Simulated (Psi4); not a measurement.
**Single-point calculation of C2H6Se (charge +1)**

C2H6Se, charge +1, multiplicity 2, computed with B3LYP/6-31G*, UKS (Psi4 1.11).

The geometry is that of the parent species in another charge or spin state. The geometry comes from this level: PBE0-D4/def2-TZVP.

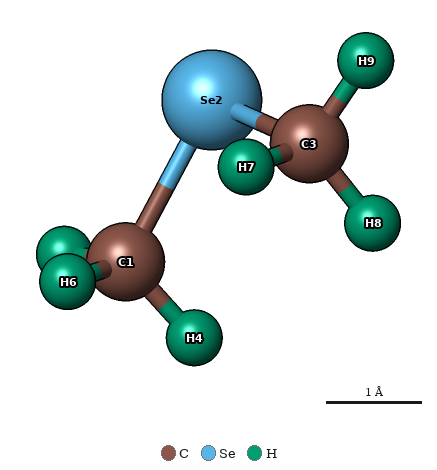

Fig. 1: The structure (ball-and-stick view, seen at a tilt; atoms are numbered from 1 in the order of the input). Bond lengths as drawn: C–H 1.09 Å and C–Se 1.94 Å.

### The input (calc.dat)
```
memory 1600 MB

molecule {
  1 2
  C     -0.594400     0.668400    -1.138000
  Se     1.137100     0.569700    -0.268200
  C      0.625700    -0.672800     1.131400
  H     -0.892600    -0.313800    -1.503200
  H     -0.489400     1.349300    -1.982000
  H     -1.343000     1.060700    -0.450400
  H     -0.158200    -0.242200     1.753800
  H      0.291600    -1.615500     0.699100
  H      1.511500    -0.850200     1.740300
  symmetry c1
}

set globals {
  basis                6-31G*
  reference            uks
  puream               true
  scf_type             cd
  dft_radial_points    99
  dft_spherical_points 590
  cholesky_tolerance   0.001
  maxiter              100
}

energy("b3lyp")
print_variables()
```

Hardware: 1 thread of AMD EPYC (Zen 5), 16 GiB of memory available, shared host.

Launched with:
```bash
psi4 -i calc.dat -o calc.out -n 1
```

### What the program printed
```
Psi4 1.11 release

   => Loading Basis Set <=

    Name: 6-31G*
    Role: ORBITAL
    Keyword: BASIS

         ---------------------------------------------------------
                                   SCF
                              UKS Reference
                        1 Threads,   1525 MiB Core
         ---------------------------------------------------------

  ==> Geometry <==

    Molecular point group: c1
    Full point group: C1

    Geometry (in Angstrom), charge = 1, multiplicity = 2:

       Center              X                  Y                   Z               Mass
    ------------   -----------------  -----------------  -----------------  -----------------
         C           -1.414309770827     0.260454024086    -0.944724951175    12.000000000000
         SE           0.317190229173     0.161754024086    -0.074924951175    79.916521800000
         C           -0.194209770827    -1.080745975914     1.324675048825    12.000000000000
         H           -1.712509770827    -0.721745975914    -1.309924951175     1.007825032230
         H           -1.309309770827     0.941354024086    -1.788724951175     1.007825032230
         H           -2.162909770827     0.652754024086    -0.257124951175     1.007825032230
         H           -0.978109770827    -0.650145975914     1.947075048825     1.007825032230
         H           -0.528309770827    -2.023445975914     0.892375048825     1.007825032230
         H            0.691590229173    -1.258145975914     1.933575048825     1.007825032230

  Running in c1 symmetry.

  Rotational constants: A =      0.38237  B =      0.22997  C =      0.15195 [cm^-1]
  Rotational constants: A =  11463.15322  B =   6894.26269  C =   4555.41437 [MHz]
  Nuclear repulsion =  187.068899557279138

  Charge       = 1
  Multiplicity = 2
  Electrons    = 51
  Nalpha       = 26
  Nbeta        = 25

  ==> Algorithm <==

  SCF Algorithm Type is CD.
  DIIS enabled.
  MOM disabled.
  Fractional occupation disabled.
  Guess Type is SAD.
  Energy threshold   = 1.00e-06
  Density threshold  = 1.00e-06
  Integral threshold = 1.00e-12

  ==> Primary Basis <==

  Basis Set: 6-31G*
    Blend: 6-31G*
    Number of shells: 36
    Number of basis functions: 72
    Number of Cartesian functions: 77
    Spherical Harmonics?: true
    Max angular momentum: 2

  ==> DFT Potential <==

   => LibXC <=

    Version 7.1.2

   => Composite Functional: B3LYP <=

    B3LYP Hyb-GGA Exchange-Correlation Functional

    Deriv               =              1
    GGA                 =           TRUE
    Meta                =          FALSE

    Exchange Hybrid     =           TRUE
    MP2 Hybrid          =          FALSE

   => Exchange Functionals <=

    0.0800   Slater exchange
    0.7200         Becke 88

   => Exact (HF) Exchange <=

    0.2000               HF

   => Correlation Functionals <=

    0.1900   Vosko, Wilk & Nusair (VWN5_RPA)
    0.8100   Lee, Yang & Parr

   => LibXC Density Thresholds  <==

    XC_HYB_GGA_XC_B3LYP:  1.00E-15

   => Molecular Quadrature <=

    Radial Scheme          =       TREUTLER
    Pruning Scheme         =           NONE
    Nuclear Scheme         =       TREUTLER

    Blocking Scheme        =         OCTREE
    BS radius alpha        =              1
    Pruning alpha          =              1
    Radial Points          =             99
    Spherical Points       =            590
    Total Points           =         496858
    Total Blocks           =           3532
    Max Points             =            256
    Max Functions          =             71
    Weights Tolerance      =       1.00E-15

  ==> Integral Setup <==

  ==> CDJK: Cholesky-decomposed J/K Matrices <==

    J tasked:                     Yes
    K tasked:                     Yes
    wK tasked:                     No
    Integrals threads:              1
    Memory [MiB]:                 369
    Algorithm:                   Core
    Integral Cache:              NONE
    Schwarz Cutoff:             1E-12
    Cholesky tolerance:      1.00E-03
    No. Cholesky vectors:         262

  Cached 100.0% of DFT collocation blocks in 0.757 [GiB].

  Minimum eigenvalue in the overlap matrix is 1.6543040784E-02.
  Reciprocal condition number of the overlap matrix is 3.4698028156E-03.
    Using symmetric orthogonalization.

  ==> Pre-Iterations <==

  SCF Guess: Superposition of Atomic Densities via on-the-fly atomic UHF (no occupation information).

   -------------------------
    Irrep   Nso     Nmo
   -------------------------
     A         72      72
   -------------------------
    Total      72      72
   -------------------------

  ==> Iterations <==

                        Total Energy        Delta E     RMS |[F,P]|

   @UKS iter SAD: -2478.12738132105369   -2.47813e+03   0.00000e+00
   @UKS iter   1: -2480.20950046995222   -2.08212e+00   2.79862e-02 ADIIS/DIIS
   @UKS iter   2: -2480.31120362206229   -1.01703e-01   2.51761e-02 ADIIS/DIIS
   @UKS iter   3: -2480.80823313558858   -4.97030e-01   1.25081e-03 ADIIS/DIIS
   @UKS iter   4: -2480.81169280114364   -3.45967e-03   5.89745e-04 ADIIS/DIIS
   @UKS iter   5: -2480.81256319044633   -8.70389e-04   1.73480e-04 ADIIS/DIIS
   @UKS iter   6: -2480.81265043606345   -8.72456e-05   1.03944e-05 DIIS
   @UKS iter   7: -2480.81265107738773   -6.41324e-07   4.20126e-06 DIIS
   @UKS iter   8: -2480.81265119584668   -1.18459e-07   1.23001e-06 DIIS
   @UKS iter   9: -2480.81265120939270   -1.35460e-08   2.69089e-07 DIIS
  Energy and wave function converged.

  ==> Post-Iterations <==

   Electrons on quadrature grid:
      Nalpha   =   26.0000006642 ; deviation = 6.642e-07
      Nbeta    =   25.0000007631 ; deviation = 7.631e-07
      Ntotal   =   51.0000014273 ; deviation = 1.427e-06

   @Spin Contamination Metric:   2.767353410E-03
   @S^2 Expected:                7.500000000E-01
   @S^2 Observed:                7.527673534E-01
   @S   Expected:                5.000000000E-01
   @S   Observed:                5.000000000E-01

    Orbital Energies [Eh]
    ---------------------

    Alpha Occupied:

       1A   -454.157853     2A    -58.383475     3A    -52.441910
       4A    -52.439524     5A    -52.438347     6A    -10.420392
       7A    -10.420265     8A     -8.131060     9A     -6.074461
      10A     -6.069814    11A     -6.064892    12A     -2.404292
      13A     -2.403711    14A     -2.400060    15A     -2.397840
      16A     -2.396565    17A     -1.040063    18A     -0.925160
      19A     -0.849503    20A     -0.666707    21A     -0.654775
      22A     -0.646182    23A     -0.632428    24A     -0.585630
      25A     -0.564670    26A     -0.514662

    Alpha Virtual:

      27A     -0.219809    28A     -0.178515    29A     -0.104794
      30A     -0.065217    31A     -0.053100    32A     -0.034943
      33A     -0.034157    34A     -0.013351    35A      0.041541
      36A      0.067506    37A      0.096091    38A      0.106507
      39A      0.199259    40A      0.221389    41A      0.224917
      42A      0.346134    43A      0.379085    44A      0.431381
      45A      0.489931    46A      0.493652    47A      0.498989
      48A      0.522678    49A      0.643149    50A      0.656508
      51A      0.667740    52A      0.698397    53A      0.704082
      54A      0.747689    55A      0.797499    56A      0.976236
      57A      1.070052    58A      1.432626    59A      1.452614
      60A      1.492198    61A      1.535610    62A      1.824981
      63A      1.916171    64A      1.997454    65A      2.023360
      66A      2.024539    67A      2.037608    68A      4.004850
      69A      4.014785    70A      4.071475    71A      4.092856
      72A      4.239705

    Beta Occupied:

       1A   -454.155662     2A    -58.382287     3A    -52.438588
       4A    -52.437464     5A    -52.437219     6A    -10.420575
       7A    -10.420450     8A     -8.127561     9A     -6.068353
      10A     -6.064937    11A     -6.063309    12A     -2.398532
      13A     -2.398124    14A     -2.396892    15A     -2.394773
      16A     -2.393760    17A     -1.021141    18A     -0.923120
      19A     -0.831568    20A     -0.653181    21A     -0.651886
      22A     -0.641427    23A     -0.625636    24A     -0.583012
      25A     -0.554616

    Beta Virtual:

      26A     -0.399586    27A     -0.213846    28A     -0.164785
      29A     -0.102454    30A     -0.064545    31A     -0.050231
      32A     -0.033433    33A     -0.028911    34A     -0.012484
      35A      0.055956    36A      0.090564    37A      0.106618
      38A      0.110425    39A      0.202032    40A      0.246565
      41A      0.251478    42A      0.346911    43A      0.382422
      44A      0.437463    45A      0.503548    46A      0.516191
      47A      0.519927    48A      0.523613    49A      0.646727
      50A      0.662839    51A      0.669708    52A      0.700092
      53A      0.708701    54A      0.751989    55A      0.800845
      56A      0.979788    57A      1.070370    58A      1.431464
      59A      1.454170    60A      1.494955    61A      1.535576
      62A      1.825233    63A      1.917035    64A      1.999533
      65A      2.025103    66A      2.025585    67A      2.037842
      68A      4.018224    69A      4.028531    70A      4.074427
      71A      4.110097    72A      4.242510

    Final Occupation by Irrep:
              A
    DOCC [    25 ]
    SOCC [     1 ]
    NA   [    26 ]
    NB   [    25 ]

  @UKS Final Energy: -2480.81265120939270

   => Energetics <=

    Nuclear Repulsion Energy =            187.0688995572791384
    One-Electron Energy =               -3807.5165524679632654
    Two-Electron Energy =                1220.0922564779200457
    DFT Exchange-Correlation Energy =     -80.4572547766285453
    Empirical Dispersion Energy =           0.0000000000000000
    VV10 Nonlocal Energy =                  0.0000000000000000
    Total Energy =                      -2480.8126512093922429

  UHF NO Occupations:
  HONO-2 :   24  A 1.9996944
  HONO-1 :   25  A 1.9992017
  HONO-0 :   26  A 1.0000000
  LUNO+0 :   27  A 0.0007983
  LUNO+1 :   28  A 0.0003056
  LUNO+2 :   29  A 0.0001283
  LUNO+3 :   30  A 0.0000993

Computation Completed

Properties will be evaluated at   0.000000,   0.000000,   0.000000 [a0]

Properties computed using the SCF density matrix

 Multipole Moments:

 ------------------------------------------------------------------------------------
     Multipole            Electronic (a.u.)      Nuclear  (a.u.)        Total (a.u.)
 ------------------------------------------------------------------------------------

 L = 1.  Multiply by 2.5417464519 to convert [e a0] to [Debye]
 Dipole X            :          8.4174651           -9.1958005           -0.7783354
 Dipole Y            :          4.2918152           -4.6893379           -0.3975227
 Dipole Z            :         -1.9861096            2.1722450            0.1861354
 Magnitude           :                                                    0.8935752

 ------------------------------------------------------------------------------------

	total time  =         12 seconds =       0.20 minutes

  Variable Map:
  ----------------------------------------------------------------------------
  "CURRENT ENERGY"              =>   -2480.812651209393
  "CURRENT REFERENCE ENERGY"    =>   -2480.812651209393
  "DD SOLVATION ENERGY"         =>       0.000000000000
  "DFT FUNCTIONAL TOTAL ENERGY" =>   -2480.812651209392
  "DFT TOTAL ENERGY"            =>   -2480.812651209392
  "DFT VV10 ENERGY"             =>       0.000000000000
  "DFT XC ENERGY"               =>     -80.457254776629
  "GRID ELECTRONS ALPHA"        =>      26.000000664239
  "GRID ELECTRONS BETA"         =>      25.000000763064
  "GRID ELECTRONS TOTAL"        =>      51.000001427303
  "NUCLEAR REPULSION ENERGY"    =>     187.068899557279
  "ONE-ELECTRON ENERGY"         =>   -3807.516552467963
  "PCM POLARIZATION ENERGY"     =>       0.000000000000
  "PE ENERGY"                   =>       0.000000000000
  "SCF ITERATION ENERGY"        =>   -2480.812651209393
  "SCF ITERATIONS"              =>       9.000000000000
  "SCF TOTAL ENERGY"            =>   -2480.812651209393
  "TWO-ELECTRON ENERGY"         =>    1220.092256477920
  "XC GRID RADIAL POINTS"       =>      99.000000000000
  "XC GRID SPHERICAL POINTS"    =>     590.000000000000
  "XC GRID TOTAL POINTS"        =>  496858.000000000000

  Array Variable Map:
  ----------------------------------------------------------------------------
  "CURRENT DIPOLE"              =>      -0.778335413079 ... 0.186135383676 1 by 3
  "SCF DIPOLE"                  =>      -0.778335413079 ... 0.186135383676 1 by 3
  "SCF TOTAL ENERGIES"          =>   -2478.127381321054 ... -2480.812651209393 1 by 10

    Psi4 run time: 0:00:11.98
```

### Key numbers

```csv
quantity,value
outcome,converged
total energy,−2480.812651 hartree
basis functions,72
⟨S²⟩,0.753
wall time,13 s
peak memory,1.1 GiB
```
